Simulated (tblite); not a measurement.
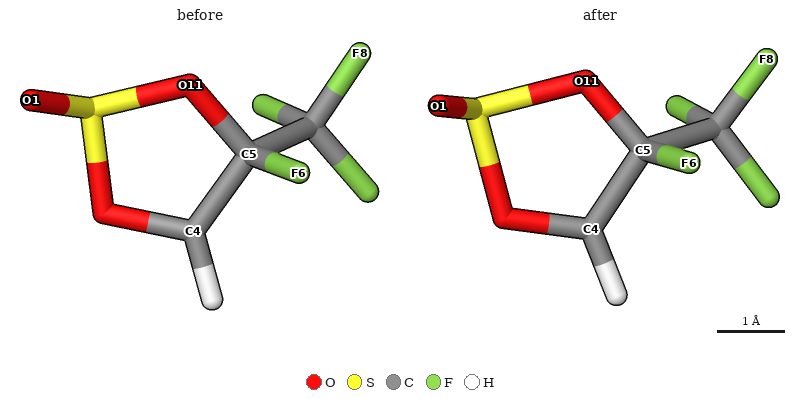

The structure of C$_{3}$HF$_{4}$O$_{3}$S (multiplicity 2) before (left) and after (right) a relaxation, at one scale.

A stick model, seen at a tilt.

Level of theory: tblite, GFN2-xTB geometry optimisation, gas phase. 

**Describe what moved and what it gained.**

The atom that moves furthest after the best rigid fit is an O atom (0.32 Å). By element the largest moves are O 0.32 Å, S 0.28 Å, F 0.21 Å, H 0.17 Å, C 0.16 Å. Near-neighbour distances that change, for instance: O–S 1.603 → 1.720 Å, O–S 1.507 → 1.414 Å, C–O 1.417 → 1.360 Å, C–O 1.378 → 1.339 Å. Among the angles between lasting bonds that change: O–S–O 98.6° → 89.5°, S–O–C 108.1° → 113.6°, S–O–C 110.8° → 115.5°. Over 72 geometry steps the energy falls by 66.0 kJ/mol.

Cost: the GFN2-xTB geometry optimisation behind this (12 atoms in its input) took 0.51 s on one thread of Arm Neoverse V1, with a peak memory of 0.18 GiB. The host was shared with other jobs, which can slow a run.
